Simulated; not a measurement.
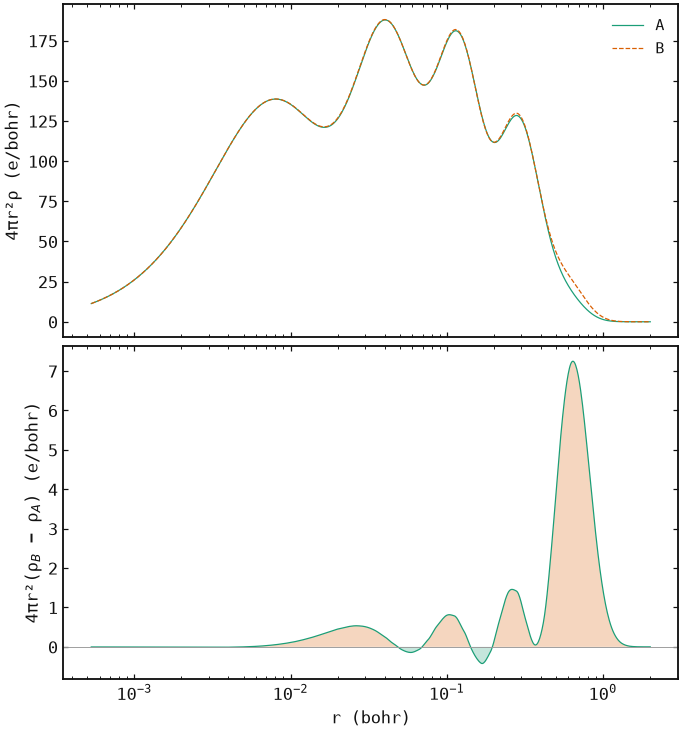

Two charge states of americium were computed: Am²⁷⁺ in [Xe] 4f14; Am³⁰⁺ in [Kr] 4d10 4f14 5s2 5p3. Method: scalar-relativistic Kohn-Sham, PBE, spin-unpolarised, spherical densities, finite nucleus; computed with the in-house radial solver.

The plot shows both radial densities and the radial density of run B less that of run A; on the logarithmic r axis, areas aren't charges.

Which run is A and which is B? Where does the charge move?

Answer. A is Am³⁰⁺ in [Kr] 4d10 4f14 5s2 5p3; B is Am²⁷⁺ in [Xe] 4f14. B holds 3.0 electrons more than A where the difference is positive (most at r = 0.64 bohr) and hardly less anywhere, a net change of +3. The energy of B less that of A is −2742 eV.

Timing: of two timed runs behind this, the shorter needed 0.12 s of wall time and the longer 2.8 s, on one thread (processor not recorded).
